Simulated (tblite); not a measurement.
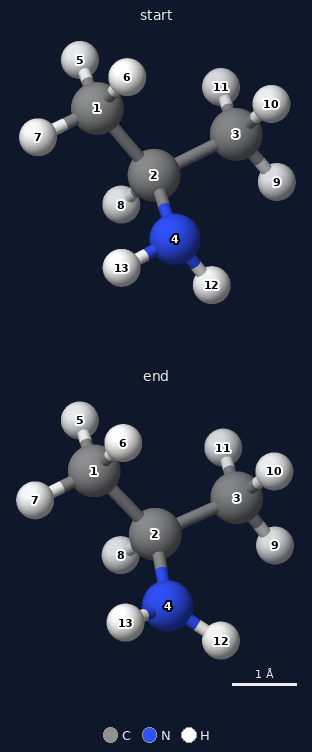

The structure of C3H9N (charge +1, multiplicity 2) before (top) and after (bottom) a relaxation, at one scale.

A ball-and-stick model, seen at a tilt.

Method: GFN2-xTB geometry optimisation, gas phase in tblite. 

Summarise the run.

The atom that moves furthest after the best rigid fit is N4 (0.25 Å). Largest moves by element: N 0.25 Å, H 0.22 Å, C 0.06 Å. Among the contacts that change: C2–N4 1.457 → 1.388 Å, C2–H8 1.082 → 1.126 Å, C2–C3 1.543 → 1.524 Å, C1–H7 1.105 → 1.088 Å. Bond angles that change, for instance: H12–N4–H13 107.0° → 117.8°, C2–N4–H12 110.4° → 121.0°, C1–C2–H8 109.4° → 102.5°. Over 48 geometry steps the energy falls by 0.467 eV.

The GFN2-xTB geometry optimisation behind this (13 atoms in its input) took 0.16 s (wall time) on one thread of Arm Neoverse V1, with a peak memory of 0.18 GiB. The host was shared with other jobs.
